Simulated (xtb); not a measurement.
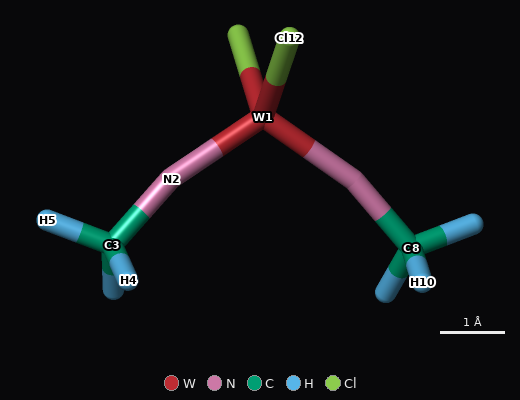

The structure (stick view, seen at a tilt; atoms are numbered from 1 in the order of the input). Sticks mark near contacts. Bond lengths as drawn: Cl–W 2.24 Å, C–H 1.10 Å, C–N 1.41 Å and N–W 1.78 Å.

Run report: C$_{2}$H$_{6}$Cl$_{2}$N$_{2}$W, frequency calculation (part 1 of 2)

The run: frequency calculation of C$_{2}$H$_{6}$Cl$_{2}$N$_{2}$W (W(NMe)2Cl2). Method and program: GFN2-xTB (xtb 6.7.1).

The geometry was optimised with GFN2-xTB.

### Input (mol.coord)
```
$coord
     -2.086238744326     -0.006557349652     -1.469696698905  w
     -2.166400926532     -0.045693577693      1.895848837270  n
     -1.560252374797     -0.068313599405      4.489252278922  c
     -0.677958144471      1.727719903962      5.032435156185  h
     -3.253824927687     -0.339905038036      5.653059010034  h
     -0.225312045839     -1.601032664567      4.904236135890  h
      1.056394698188      0.037870111538     -2.676116754128  n
      3.702275834322      0.066820715767     -2.979795742355  c
      4.231758197181     -0.181886139495     -4.968316748776  h
      4.477082442680      1.873739041611     -2.321093907094  h
      4.572230153055     -1.456638691384     -1.872397336063  h
     -4.061172619911      3.487489562997     -2.798797774138  cl
     -4.008600439124     -3.493631172902     -2.888597559580  cl
$end
```

### File xtb.inp
```
$chrg 0
$spin 0
$hess
   step=0.02
$end
```

Hardware: 1 thread of Intel Xeon @ 2.70GHz, 189 GiB of memory available, shared host.

Run as:
```bash
xtb mol.coord --input xtb.inp --hess > mol.out
```

### Log
```
* xtb version 6.7.1
   ID    Z sym.   atoms
    1   74 w      1
    2    7 n      2, 7
    3    6 c      3, 8
    4    1 h      4-6, 9-11
    5   17 cl     12, 13

           -------------------------------------------------
          |                Calculation Setup                |
           -------------------------------------------------

          program call               : xtb mol.coord --input xtb.inp --hess
          coordinate file            : mol.coord
          omp threads                :                     1

           -------------------------------------------------
          |                 G F N 2 - x T B                 |
           -------------------------------------------------

      * Hamiltonian:
        H0-scaling (s, p, d)           1.850000    2.230000    2.230000
        zeta-weighting                 0.500000
      * Dispersion:
        s8                             2.700000
        a1                             0.520000
        a2                             5.000000
        s9                             5.000000
      * Repulsion:
        kExp                           1.500000    1.000000
        rExp                           1.000000
      * Coulomb:
        alpha                          2.000000
        third order                    shell-resolved
        anisotropic                    true
        a3                             3.000000
        a5                             4.000000
        cn-shift                       1.200000
        cn-exp                         4.000000
        max-rad                        5.000000

          ...................................................
          :                      SETUP                      :
          :.................................................:
          :  # basis functions                  52          :
          :  # atomic orbitals                  49          :
          :  # shells                           23          :
          :  # electrons                        44          :
          :  max. iterations                   250          :
          :  Hamiltonian                  GFN2-xTB          :
          :  restarted?                      false          :
          :  GBSA solvation                  false          :
          :  PC potential                    false          :
          :  electronic temp.          300.0000000     K    :
          :  accuracy                    1.0000000          :
          :  -> integral cutoff          0.2500000E+02      :
          :  -> integral neglect         0.1000000E-07      :
          :  -> SCF convergence          0.1000000E-05 Eh   :
          :  -> wf. convergence          0.1000000E-03 e    :
          :  Broyden damping             0.4000000          :
          :  net charge                          0          :
          :  unpaired electrons                  0          :
          ...................................................

 iter      E             dE          RMSdq      gap      omega  full diag
   1    -13.8689458 -0.138689E+02  0.245E+01    0.39       0.0  T
   2    -15.7574621 -0.188852E+01  0.322E+01   10.19       1.0  T
   3    -20.3831629 -0.462570E+01  0.171E+01    7.83       1.0  T
   4    -23.6652120 -0.328205E+01  0.107E+01    4.45       1.0  T
   5    -24.0437065 -0.378495E+00  0.854E+00    4.01       1.0  T
   6    -22.9362615  0.110745E+01  0.167E+01    4.52       1.0  T
   7    -24.8978621 -0.196160E+01  0.623E+00    2.15       1.0  T
   8    -24.6951674  0.202695E+00  0.506E+00    1.44       1.0  T
   9    -24.8778854 -0.182718E+00  0.600E+00    2.13       1.0  T
  10    -25.0316110 -0.153726E+00  0.139E+00    1.85       1.0  T
  11    -25.0377977 -0.618668E-02  0.949E-01    1.97       1.0  T
  12    -25.0347799  0.301774E-02  0.735E-01    2.10       1.0  T
  13    -25.0355877 -0.807794E-03  0.664E-01    2.10       1.0  T
  14    -25.0378759 -0.228818E-02  0.456E-01    2.09       1.0  T
  15    -25.0367483  0.112758E-02  0.631E-01    2.02       1.0  T
  16    -25.0383935 -0.164513E-02  0.427E-01    2.03       1.0  T
  17    -25.0396749 -0.128139E-02  0.797E-02    2.06       1.0  T
  18    -25.0396771 -0.226955E-05  0.480E-02    2.06       1.0  T
  19    -25.0396868 -0.968095E-05  0.260E-02    2.05       1.1  T
  20    -25.0396901 -0.330114E-05  0.148E-02    2.05       1.9  T
  21    -25.0396906 -0.496351E-06  0.543E-03    2.05       5.1  T
  22    -25.0396907 -0.489781E-07  0.141E-03    2.05      19.7  T
  23    -25.0396906  0.321224E-07  0.182E-03    2.05      15.3  T
  24    -25.0396905  0.132791E-06  0.414E-03    2.05       6.7  T
  25    -25.0396906 -0.130347E-06  0.194E-03    2.05      14.3  T
  26    -25.0396906 -0.259973E-07  0.126E-03    2.05      22.0  T
  27    -25.0396907 -0.153564E-07  0.142E-04    2.05     194.9  T
  28    -25.0396907  0.509210E-09  0.254E-04    2.05     109.1  T

   *** convergence criteria satisfied after 28 iterations ***

         #    Occupation            Energy/Eh            Energy/eV
      -------------------------------------------------------------
         1        2.0000           -1.1068761             -30.1196
       ...           ...                  ...                  ...
        16        2.0000           -0.4525314             -12.3140
        17        2.0000           -0.4491293             -12.2214
        18        2.0000           -0.4480238             -12.1913
        19        2.0000           -0.3943140             -10.7298
        20        2.0000           -0.3884002             -10.5689
        21        2.0000           -0.3870944             -10.5334
        22        2.0000           -0.3667749              -9.9805 (HOMO)
        23                         -0.2914233              -7.9300 (LUMO)
        24                         -0.2595162              -7.0618
        25                         -0.2439060              -6.6370
        26                         -0.2076188              -5.6496
        27                         -0.1841581              -5.0112
       ...                                ...                  ...
        49                          0.9047626              24.6198
      -------------------------------------------------------------
                  HL-Gap            0.0753516 Eh            2.0504 eV
             Fermi-level           -0.3290991 Eh           -8.9552 eV

 SCC (total)                   0 d,  0 h,  0 min,  0.023 sec
 SCC setup                      ...        0 min,  0.000 sec (  0.387%)
 Dispersion                     ...        0 min,  0.000 sec (  0.235%)
 classical contributions        ...        0 min,  0.000 sec (  0.071%)
 integral evaluation            ...        0 min,  0.002 sec (  8.488%)
 iterations                     ...        0 min,  0.016 sec ( 72.313%)
 molecular gradient             ...        0 min,  0.004 sec ( 17.930%)
 printout                       ...        0 min,  0.000 sec (  0.534%)

         :::::::::::::::::::::::::::::::::::::::::::::::::::::
         ::                     SUMMARY                     ::
         :::::::::::::::::::::::::::::::::::::::::::::::::::::
         :: total energy             -24.852010608196 Eh    ::
         :: gradient norm              0.000080890452 Eh/a0 ::
         :: HOMO-LUMO gap              2.050421439465 eV    ::
         ::.................................................::
         :: SCC energy               -25.039628094607 Eh    ::
         :: -> isotropic ES            0.021858895226 Eh    ::
         :: -> anisotropic ES          0.004518638198 Eh    ::
         :: -> anisotropic XC          0.011762912508 Eh    ::
         :: -> dispersion             -0.011158879952 Eh    ::
         :: repulsion energy           0.187617486411 Eh    ::
         :: add. restraining           0.000000000000 Eh    ::
         :: total charge               0.000000000000 e     ::
         :::::::::::::::::::::::::::::::::::::::::::::::::::::

           -------------------------------------------------
          |                Numerical Hessian                |
           -------------------------------------------------
step length          :   0.02000
SCC accuracy         :   0.30000
Hessian scale factor :   1.00000
frozen atoms in %    :   0.00000    0
RMS gradient         :   0.00008
estimated CPU  time      0.02 min

writing file <hessian>.

 projected vibrational frequencies (cm⁻¹)
eigval :       -0.00    -0.00    -0.00     0.00     0.00     0.00
eigval :      -41.91   -33.71    72.76    77.83    92.04   102.84
eigval :      109.12   176.43   248.68   281.15   301.17   326.84
eigval :      353.19   580.77   598.79  1061.41  1065.68  1077.07
eigval :     1080.53  1301.52  1307.20  1381.45  1382.18  1437.29
eigval :     1439.44  1447.35  1448.16  2889.57  2890.50  2895.58
eigval :     2895.99  2919.37  2919.51
           -------------------------------------------------
          |                Property Printout                |
           -------------------------------------------------

    * Orbital Energies and Occupations

         #    Occupation            Energy/Eh            Energy/eV
      -------------------------------------------------------------
         1        2.0000           -1.1068769             -30.1197
       ...           ...                  ...                  ...
        10        2.0000           -0.5078234             -13.8186
        11        2.0000           -0.5074631             -13.8088
        12        2.0000           -0.4728210             -12.8661
        13        2.0000           -0.4616065             -12.5610
        14        2.0000           -0.4556100             -12.3978
        15        2.0000           -0.4544523             -12.3663
        16        2.0000           -0.4525321             -12.3140
        17        2.0000           -0.4491298             -12.2214
        18        2.0000           -0.4480244             -12.1914
        19        2.0000           -0.3943141             -10.7298
        20        2.0000           -0.3884003             -10.5689
        21        2.0000           -0.3870944             -10.5334
        22        2.0000           -0.3667747              -9.9804 (HOMO)
        23                         -0.2914244              -7.9301 (LUMO)
        24                         -0.2595169              -7.0618
        25                         -0.2439069              -6.6370
        26                         -0.2076198              -5.6496
        27                         -0.1841593              -5.0112
        28                          0.0178283               0.4851
        29                          0.0184922               0.5032
        30                          0.0185826               0.5057
        31                          0.0186321               0.5070
        32                          0.0188555               0.5131
        33                          0.0257338               0.7003
       ...                                ...                  ...
        49                          0.9047599              24.6198
      -------------------------------------------------------------
                  HL-Gap            0.0753503 Eh            2.0504 eV
             Fermi-level           -0.3290995 Eh           -8.9553 eV
```
